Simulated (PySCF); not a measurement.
# Zn: atomic calculation

Zn, configuration 1s2 2s2 2p6 3s2 3p6 3d10 4s1 4p1, multiplicity 1. Computed at this level: unrestricted M06-L, def2-QZVPPD, non-relativistic, point nucleus (PySCF).

The input:
```python
from pyscf import gto, scf, dft, mp, cc
import basis_set_exchange as bse
mol = gto.M(atom="Zn 0 0 0", charge=0, spin=0, symmetry="D2h",
            basis=gto.basis.parse(bse.get_basis("def2-QZVPPD", elements=["Zn"], fmt="nwchem")))
mf = dft.UKS(mol, xc="M06L")
mf.irrep_nelec = {'Ag': (5, 6), 'B1g': (1, 1), 'B2g': (1, 1), 'B3g': (1, 1), 'B1u': (2, 2), 'B2u': (3, 2), 'B3u': (2, 2)}
mf.kernel()
```

The script is an equivalent of what the driver set up; the driver started from orbitals of its own, so the log can be shorter than this script's would be, and it computed the properties (radii, ⟨L²⟩, response) afterwards. It held the occupations shell by shell, which the script's counts by irreducible representation don't always enforce.

Hardware: 1 CPU thread, shared host.

Log (extracts):
```
damping factor = 0
level_shift factor = 0
DIIS = <class 'pyscf.scf.diis.CDIIS'>
diis_start_cycle = 1
diis_space = 10
diis_damp = 0
SCF conv_tol = 1e-09
SCF conv_tol_grad = None
number electrons alpha = 15  beta = 15
XC functionals = M06L
    Y. Zhao and D. G. Truhlar.,  J. Chem. Phys. 125, 194101 (2006)
    Y. Zhao and D. G. Truhlar.,  J. Chem. Phys. 125, 194101 (2006)
    Y. Zhao and D. G. Truhlar.,  Theor. Chem. Acc. 120, 215 (2008)
cycle= 1 E= -1779.20104277401  delta_E= -0.0148  |g|= 0.204  |ddm|= 0.318
cycle= 2 E= -1779.18108304093  delta_E= 0.02  |g|= 0.438  |ddm|= 0.175
cycle= 3 E= -1779.20746311012  delta_E= -0.0264  |g|= 0.0121  |ddm|= 0.108
cycle= 4 E= -1779.20750284939  delta_E= -3.97e-05  |g|= 0.0025  |ddm|= 0.0151
cycle= 5 E= -1779.20750771684  delta_E= -4.87e-06  |g|= 0.000644  |ddm|= 0.0105
cycle= 6 E= -1779.20750855618  delta_E= -8.39e-07  |g|= 0.000115  |ddm|= 0.00552
cycle= 7 E= -1779.20750861806  delta_E= -6.19e-08  |g|= 2.57e-05  |ddm|= 0.00194
cycle= 8 E= -1779.20750861879  delta_E= -7.32e-10  |g|= 1.31e-06  |ddm|= 0.000209
converged SCF energy = -1779.20750861879  <S^2> = 1.0004415  2S+1 = 2.2364628
```

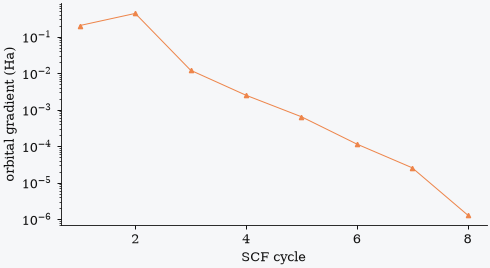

**Figure 1.** Convergence: orbital gradient against the SCF cycle. The residual comes down, with one marked jump up, by a factor of about 2, at step 2. It goes from 0.20 to 1.3×10⁻⁶ in 8 steps.

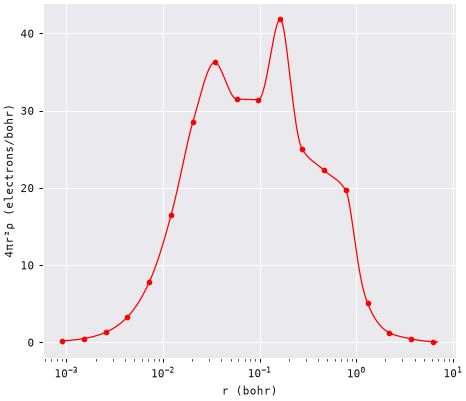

**Figure 2.** Spherically averaged radial density 4πr²ρ of the mean field; markers are the stored points, which are sparse, and the line is a monotone interpolation between them. The largest stored value is 41.8 electrons/bohr at r = 0.16 bohr. Root-mean-square radii of the shells: 2s 0.249, 3s 0.740, 3p 0.778, 3d 1.04, 4s 2.77, 4p 4.23 bohr.

Results in brief:

- outcome: converged
- total energy: −1779.2075 hartree
- kinetic energy: 1777.6718 hartree
- ⟨S²⟩: 1.000
- ⟨L²⟩: 2.01
- SCF iterations: 8
- CPU time: 3.3 s (integrals apart)

Remarks:

The driver held the occupations shell by shell, and empty s and p levels lie below the filled 4p. This is not the ground configuration of the species. ⟨S²⟩ is 1.00 where a pure state of this multiplicity has 0.00, so the determinant is spin-contaminated.
